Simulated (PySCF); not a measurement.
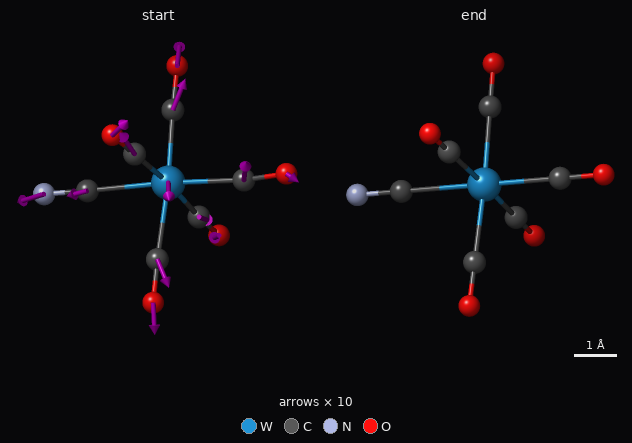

The structure of WC$_{6}$NO$_{5}$ (charge −1) before (left) and after (right) a relaxation, at one scale. The purple arrows give the displacements, magnified 10 times.

Style: ball-and-stick. Shown at a tilt.

The start comes from GFN2-xTB. Its atoms were then displaced at random by about 0.03 Å.

Theory: PBE0-D3(BJ)/def2-SVP geometry optimisation, gas phase in PySCF. 

Question: Describe what moved and what it gained.

Answer: Over 7 geometry steps the energy falls by 101.0 kJ/mol. An O atom moves most after the best rigid fit: 0.12 Å. Largest moves by element: O 0.12 Å, N 0.11 Å, C 0.11 Å, W 0.10 Å. Near-neighbour distances that change, for instance: C–W 1.913 → 2.058 Å, C–W 2.114 → 2.208 Å, C–O 1.206 → 1.150 Å, C–W 2.009 → 2.058 Å. Among the angles between lasting bonds that change: W–C–O 172.9° → 180.0°, W–C–O 174.5° → 179.7°, C–W–C 85.4° → 89.9°. The run took 8.4 min on 1 thread of AMD EPYC (shared host).

Limits of the set-up: the basis has no diffuse functions, which an anion needs.
